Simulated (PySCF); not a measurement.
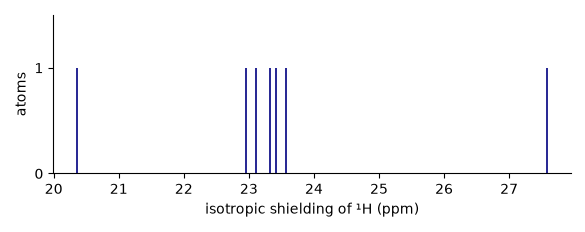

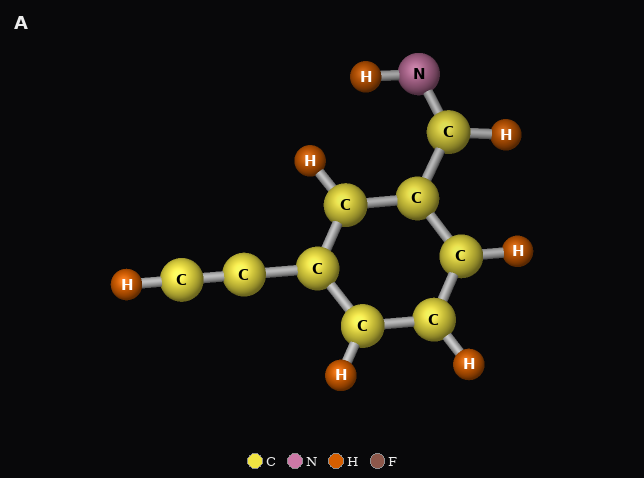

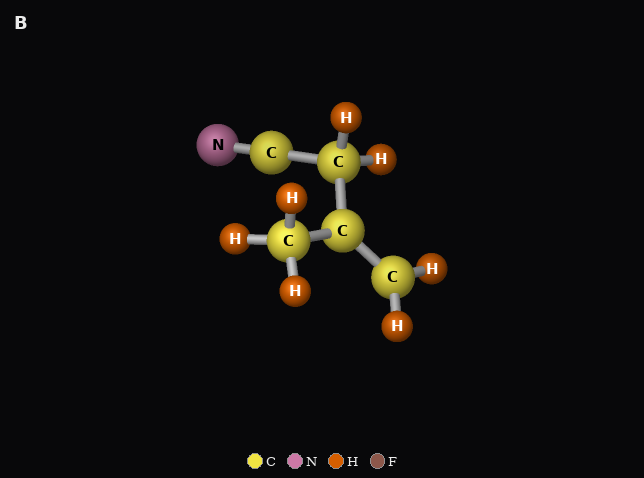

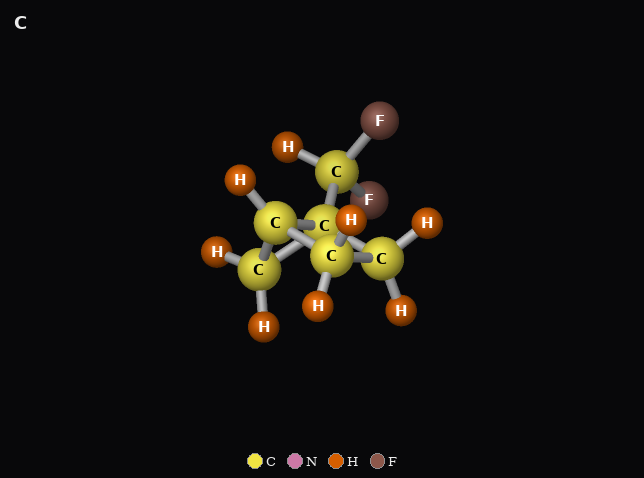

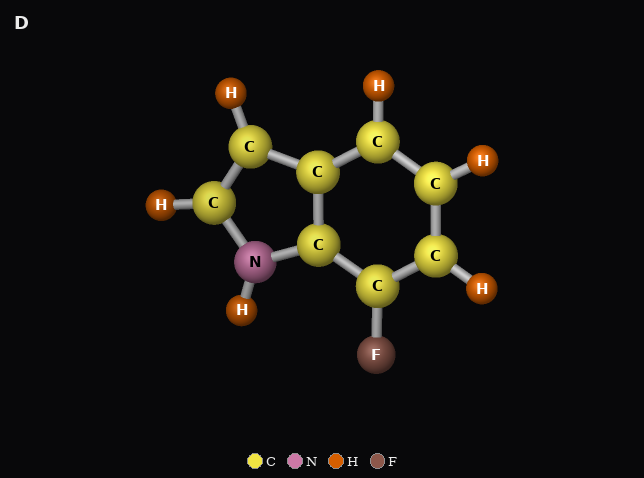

The sticks are computed shieldings of one of the molecules, for one fixed geometry (PBE0-D3(BJ)/def2-SVP) with near-equal lines merged to their mean. Low shielding means a high chemical shift. Method: GIAO PBE0/pcSseg-1 NMR shielding, non-relativistic, IEF-PCM tetrahydrofuran (PySCF 2.14.0).

### Match the spectrum to a structure.

A, `[H]/N=C\c1cccc(C#C)c1`. Its 7 H atoms give lines at 20.35, 22.95, 23.11, 23.32, 23.42, 23.57, 27.59 ppm.

Run times: 4 timed runs behind this (PBE0/pcSseg-1 NMR shielding; inputs of 13 to 17 atoms) needed 11 to 34 s of wall time each, on one thread (processor not recorded).
